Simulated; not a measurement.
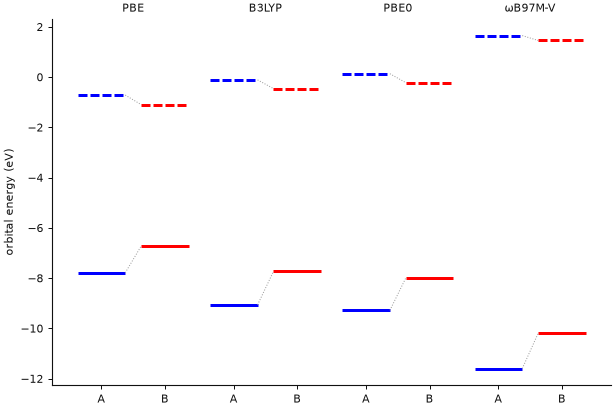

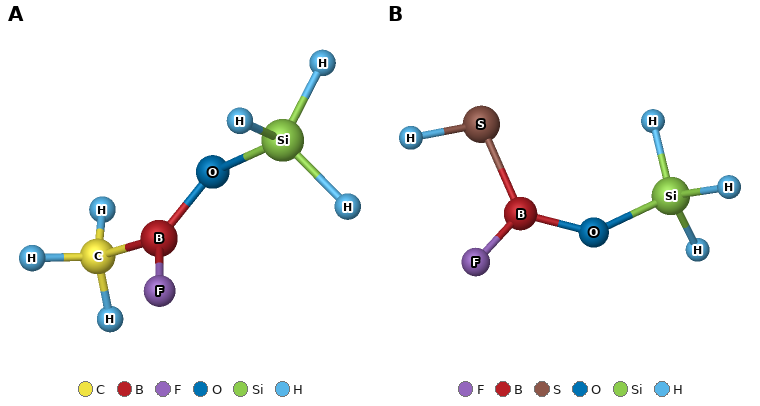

One change: A, CH₆BFOSi (SMILES CB(F)O[SiH3]), becomes B, BSiH₄SOF (SMILES FB(S)O[SiH3]). CH₃ on B is replaced by SH. HOMO (solid) and LUMO (dashed) computed in def2-TZVPP at PBE0-D4/def2-TZVP geometries, both minima by their frequencies, gas phase. Empty levels above zero depend strongly on the basis.

> What does the change do to HOMO and LUMO?

PBE: the HOMO rises by 1.06 eV, the LUMO falls by 0.38 eV, and the separation goes from 7.07 to 5.63 eV. B3LYP: the HOMO rises by 1.33 eV, the LUMO falls by 0.34 eV, and the separation goes from 8.95 to 7.28 eV. PBE0: the HOMO rises by 1.29 eV, the LUMO falls by 0.35 eV, and the separation goes from 9.41 to 7.77 eV. ωB97M-V: the HOMO rises by 1.40 eV, the LUMO falls by 0.19 eV, and the separation goes from 13.25 to 11.66 eV.

> Do the functionals agree on the effect?

They agree on the direction for both levels; the HOMO shift lies between 1.06 and 1.40 eV and the LUMO shift between −0.38 and −0.19 eV, while the separations themselves differ by up to 6.2 eV between functionals.

Note: one conformer of each flexible molecule.
